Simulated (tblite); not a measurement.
**Geometry relaxation of C₇H₁₃FSi (part 1 of 2)**

C₇H₁₃FSi, SMILES C=C(C)[C@@H]1C[SiH2][C@@H]1CF, computed with GFN2-xTB geometry optimisation, gas phase (tblite 0.8.0).

It belongs to a series of runs on one base structure; here: H on C replaced by CH2F.

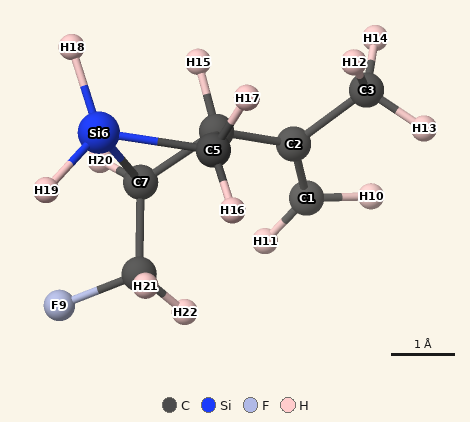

Fig. 1: The structure as given in the input (ball-and-stick view, seen at a tilt; atoms are numbered from 1 in the order of the input). Bond lengths as drawn: C–C 1.32 to 1.50 Å, C–F 1.41 Å, C–H 1.05 to 1.16 Å, C–Si 1.85 to 1.90 Å and H–Si 1.44 to 1.45 Å.

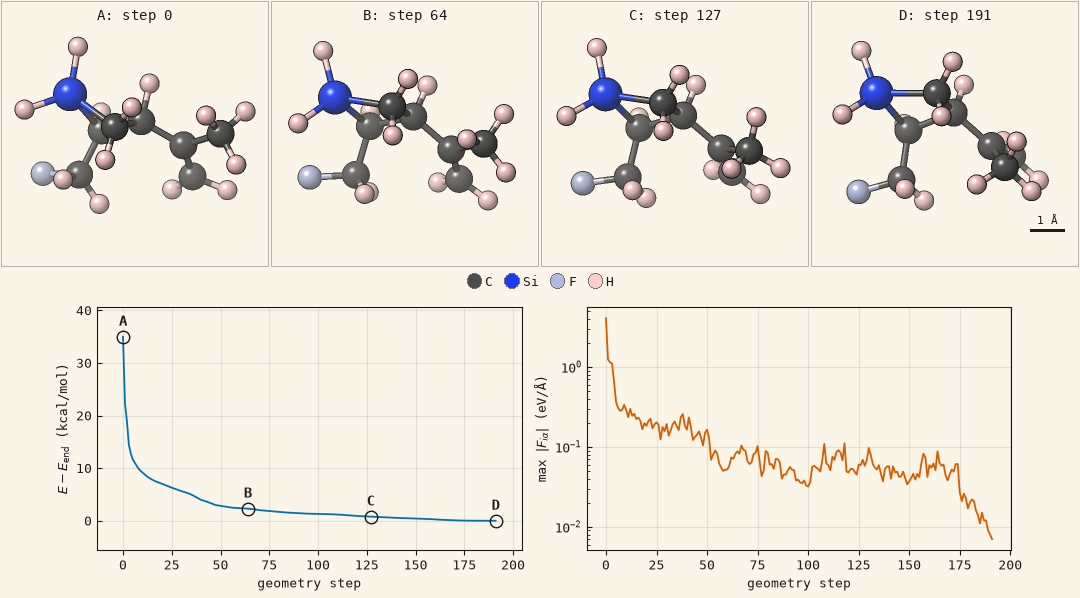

Fig. 2: Frames of the relaxation (ball-and-stick view, seen at a tilt) above the curves, on which the letters mark them (steps are counted from 0).

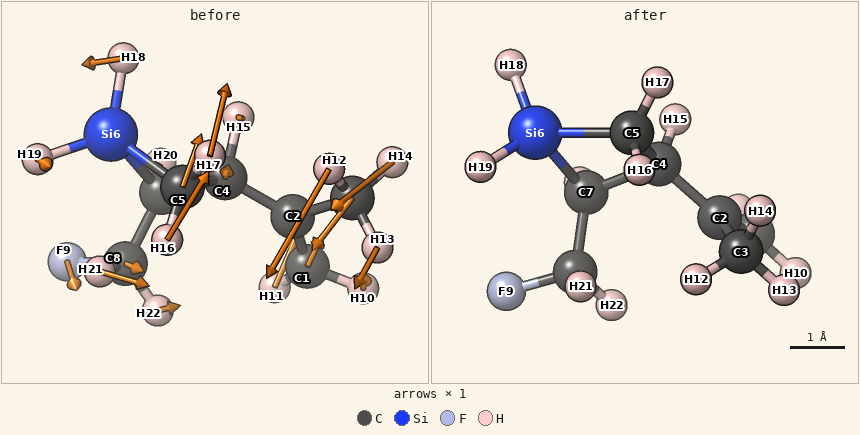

Fig. 3: Before (left) and after (right) the relaxation, at one scale (ball-and-stick view, seen at a tilt). The orange arrows give the displacements, at true length. The largest move after the best rigid fit is that of H12, 2.37 Å. By element the largest moves are H 2.37 Å, C 1.29 Å, F 0.99 Å, Si 0.11 Å. Distances before and after: C4–C7 1.481 → 1.557 Å, C4–C5 1.475 → 1.544 Å, C4–H15 1.160 → 1.094 Å, C5–Si6 1.855 → 1.914 Å. Among the angles that change: Si6–C7–H20 107.0° → 118.6°, C4–C7–C8 122.2° → 113.4°, C4–C5–H16 120.7° → 112.3°. Over 191 geometry steps the energy falls by 35.0 kcal/mol. Largest force component: 4.1 eV/Å at the start, 0.007 eV/Å at the end. (Atoms are counted from 1 in the order of the input.)

The input that produced these results follows, with the program's output.

**Input**
```
{"job": {"kind": "relax", "xc": "GFN2-xTB", "basis": "xTB"}, "charge": 0, "multiplicity": 1}
C     -1.928600    -1.161400     0.414900
C     -1.446900    -0.015000    -0.038400
C     -2.401600     0.831600    -0.822500
C     -0.095900     0.511700     0.134700
C      0.794100     0.698100    -1.027200
Si     2.146300     1.064500     0.188300
C      0.950600    -0.244600     0.860600
C      1.444300    -1.561900     0.390100
F      2.424300    -2.041300     1.276600
H     -2.999400    -1.351900     0.157200
H     -1.455000    -1.900000     0.990600
H     -1.817000     1.582200    -1.376900
H     -2.939000     0.214400    -1.569700
H     -3.101000     1.376800    -0.162700
H     -0.208900     1.538100     0.662900
H      0.986600    -0.113000    -1.708400
H      0.451200     1.625200    -1.586200
H      2.081900     2.343400     0.854600
H      3.453600     0.501400    -0.099200
H      0.932600    -0.130900     1.977200
H      2.003100    -1.387200    -0.573300
H      0.714100    -2.360800     0.254200
```

The first line tells a small driver script what to run in tblite; the rest is the geometry in Å.

Run as:
```bash
OMP_NUM_THREADS=1 python <driver script> task.json out
```

**What the program printed**
```
step      E/eV     max force
  0    -761.18680    4.986
  1    -761.73409    1.571
  2    -761.88201    1.372
  3    -762.07650    1.272
  4    -762.14953    0.767
  5    -762.19796    0.445
  6    -762.22482    0.384
  7    -762.25069    0.397
  8    -762.27465    0.372
  9    -762.29272    0.364
 10    -762.30653    0.316
 11    -762.32009    0.261
 12    -762.33424    0.314
 13    -762.34656    0.273
 14    -762.35644    0.268
 15    -762.36507    0.226
 16    -762.37347    0.240
 17    -762.38118    0.221
 18    -762.38748    0.201
 19    -762.39308    0.219
 20    -762.39903    0.192
 21    -762.40546    0.221
 22    -762.41200    0.232
 23    -762.41851    0.193
 24    -762.42501    0.201
 25    -762.43130    0.216
 26    -762.43704    0.195
 27    -762.44243    0.160
 28    -762.44803    0.192
 29    -762.45389    0.174
 30    -762.45957    0.203
 31    -762.46466    0.179
 32    -762.46934    0.193
 33    -762.47447    0.223
 34    -762.48067    0.229
 35    -762.48786    0.202
 36    -762.49590    0.210
 37    -762.50469    0.242
 38    -762.51383    0.260
 39    -762.52307    0.231
 40    -762.53166    0.199
 41    -762.53606    0.317
 42    -762.54178    0.187
 43    -762.54640    0.136
 44    -762.55357    0.183
 45    -762.55796    0.200
 46    -762.56560    0.194
 47    -762.57136    0.137
 48    -762.57587    0.137
 49    -762.57848    0.150
 50    -762.58123    0.198
 51    -762.58363    0.144
 52    -762.58699    0.099
 53    -762.58865    0.110
 54    -762.59200    0.123
 55    -762.59416    0.103
 56    -762.59607    0.080
 57    -762.59740    0.070
 58    -762.59836    0.060
 59    -762.59912    0.057
 60    -762.59994    0.058
 61    -762.60086    0.065
 62    -762.60184    0.076
 63    -762.60289    0.074
 64    -762.60406    0.090
 65    -762.60536    0.098
 66    -762.60709    0.091
 67    -762.60909    0.110
 68    -762.61163    0.128
 69    -762.61434    0.116
 70    -762.61657    0.084
 71    -762.61802    0.084
 72    -762.61939    0.085
 73    -762.62122    0.085
 74    -762.62307    0.105
 75    -762.62444    0.113
 76    -762.62582    0.084
 77    -762.62708    0.058
 78    -762.62816    0.066
 79    -762.62987    0.094
 80    -762.63143    0.084
 81    -762.63291    0.062
 82    -762.63412    0.064
 83    -762.63527    0.075
 84    -762.63623    0.074
 85    -762.63713    0.079
 86    -762.63802    0.072
 87    -762.63922    0.059
 88    -762.63982    0.056
 89    -762.64098    0.058
 90    -762.64181    0.061
 91    -762.64274    0.066
 92    -762.64362    0.059
 93    -762.64450    0.060
 94    -762.64513    0.053
 95    -762.64555    0.043
 96    -762.64587    0.042
 97    -762.64614    0.043
 98    -762.64644    0.040
 99    -762.64668    0.036
100    -762.64691    0.038
101    -762.64713    0.043
102    -762.64770    0.063
103    -762.64837    0.066
104    -762.64899    0.057
105    -762.64938    0.058
106    -762.64978    0.060
107    -762.65044    0.079
108    -762.65144    0.116
109    -762.65247    0.082
110    -762.65313    0.063
111    -762.65381    0.063
112    -762.65444    0.076
113    -762.65573    0.086
114    -762.65737    0.094
115    -762.65889    0.092
116    -762.66018    0.089
117    -762.66107    0.070
118    -762.66176    0.116
119    -762.66291    0.066
120    -762.66440    0.051
121    -762.66528    0.061
122    -762.66609    0.059
123    -762.66689    0.055
124    -762.66771    0.053
125    -762.66841    0.066
126    -762.66915    0.062
127    -762.66977    0.071
128    -762.67038    0.059
129    -762.67112    0.070
130    -762.67215    0.102
131    -762.67338    0.087
132    -762.67451    0.073
133    -762.67534    0.060
134    -762.67614    0.058
135    -762.67683    0.063
136    -762.67748    0.050
137    -762.67802    0.050
138    -762.67864    0.061
139    -762.67910    0.063
140    -762.67977    0.063
141    -762.68031    0.049
142    -762.68085    0.058
143    -762.68144    0.060
144    -762.68222    0.050
145    -762.68291    0.047
146    -762.68347    0.051
147    -762.68394    0.060
148    -762.68457    0.053
149    -762.68515    0.042
150    -762.68571    0.043
151    -762.68619    0.045
152    -762.68671    0.047
153    -762.68735    0.045
154    -762.68805    0.051
155    -762.68866    0.050
156    -762.68923    0.063
157    -762.68979    0.083
158    -762.69042    0.086
159    -762.69132    0.054
160    -762.69275    0.078
161    -762.69347    0.057
162    -762.69478    0.069
163    -762.69560    0.065
164    -762.69604    0.089
165    -762.69690    0.074
166    -762.69745    0.060
167    -762.69837    0.067
168    -762.69880    0.057
169    -762.69974    0.046
170    -762.70039    0.057
171    -762.70107    0.069
172    -762.70167    0.059
173    -762.70209    0.063
174    -762.70213    0.063
175    -762.70260    0.032
176    -762.70274    0.025
177    -762.70306    0.029
178    -762.70322    0.026
179    -762.70338    0.023
180    -762.70348    0.020
181    -762.70358    0.023
182    -762.70368    0.026
183    -762.70377    0.019
184    -762.70383    0.016
185    -762.70388    0.013
186    -762.70393    0.018
187    -762.70398    0.014
188    -762.70402    0.012
189    -762.70405    0.012
190    -762.70406    0.011
191    -762.70408    0.009
```

**Trajectory as extended XYZ (Å, eV, eV/Å), 10 of the 192 frames kept, from step=0 to step=191**
```
22
Properties=species:S:1:pos:R:3:forces:R:3 step=0 energy=-761.18680
C    -1.9286   -1.1614    0.4149   -1.6120   0.2820  -0.6940
C    -1.4469   -0.0150   -0.0384   -1.0870  -0.8110  -0.1120
C    -2.4016    0.8316   -0.8225    0.1410   0.7110  -0.7430
C    -0.0959    0.5117    0.1347   -1.0210   0.3010   1.1340
C     0.7941    0.6981   -1.0272   -0.5390   3.7770  -3.2100
Si    2.1463    1.0645    0.1883    1.8190  -0.2000   0.1060
C     0.9506   -0.2446    0.8606    1.3810   0.7390   4.0540
C     1.4443   -1.5619    0.3901    1.0790  -0.6220  -0.4630
F     2.4243   -2.0413    1.2766   -0.6700   0.2210  -0.4470
H    -2.9994   -1.3519    0.1572    1.0200  -0.1300   0.4190
H    -1.4550   -1.9000    0.9906    0.5730  -0.4510   0.4900
H    -1.8170    1.5822   -1.3769   -0.3740  -0.1070   0.0850
H    -2.9390    0.2144   -1.5697    0.0850   0.4730   0.5900
H    -3.1010    1.3768   -0.1627    0.2170  -0.4170  -0.3830
H    -0.2089    1.5381    0.6629   -0.0460  -1.2050  -0.6310
H     0.9866   -0.1130   -1.7084   -0.4950  -0.0870  -0.0950
H     0.4512    1.6252   -1.5862    0.3940  -1.0940  -0.3140
H     2.0819    2.3434    0.8546    0.0230   0.2330   0.0480
H     3.4536    0.5014   -0.0992    0.2500   0.1910  -0.0420
H     0.9326   -0.1309    1.9772   -0.6400  -1.0600  -0.5950
H     2.0031   -1.3872   -0.5733   -0.4230  -0.7330   0.6480
H     0.7141   -2.3608    0.2542   -0.0740  -0.0110   0.1560
22
Properties=species:S:1:pos:R:3:forces:R:3 step=21 energy=-762.40546
C    -1.9051   -1.2272    0.3909    0.0290   0.0520  -0.0090
C    -1.4502   -0.1009   -0.1369    0.0710  -0.0530   0.0630
C    -2.3650    0.8172   -0.9073    0.0350  -0.0330   0.0210
C    -0.0994    0.5004    0.1337    0.0250   0.0830  -0.0300
C     0.7770    0.9556   -1.0589   -0.0220   0.0530  -0.0380
Si    2.2559    1.0630    0.1635   -0.0620  -0.0170  -0.2110
C     1.0280   -0.2100    0.9227   -0.2080  -0.0320   0.0210
C     1.3821   -1.6238    0.4767    0.0060   0.0320  -0.0340
F     2.3580   -2.1123    1.3232   -0.0240  -0.0210  -0.1120
H    -2.9184   -1.5547    0.2268    0.0020   0.0070  -0.0560
H    -1.3132   -1.8510    1.0330   -0.0110  -0.0320   0.0120
H    -1.7964    1.5682   -1.4467   -0.0450  -0.0170  -0.0710
H    -2.9970    0.2753   -1.6059    0.0380  -0.0600   0.0070
H    -3.0165    1.3305   -0.1999   -0.0250   0.0410  -0.0260
H    -0.3339    1.4134    0.7058    0.0440  -0.0560   0.0100
H     0.8723    0.1543   -1.7931   -0.0020   0.0520   0.0500
H     0.4316    1.8402   -1.5899    0.0230   0.0280   0.0680
H     2.2926    2.3677    0.8209   -0.0350  -0.0280   0.0980
H     3.5911    0.6440   -0.2238    0.0590  -0.1130  -0.0540
H     0.8366   -0.2365    1.9929    0.0150  -0.0270   0.1140
H     1.8026   -1.6504   -0.5335    0.0730   0.0350   0.0050
H     0.5568   -2.3438    0.5035    0.0130   0.1080   0.1740
```

Cost: the GFN2-xTB geometry optimisation behind this (22 atoms in its input) took 5.6 s of wall time on one thread of Intel Xeon at 2.5 GHz, with a peak memory of 0.18 GiB. The host was shared, so the time is rough.
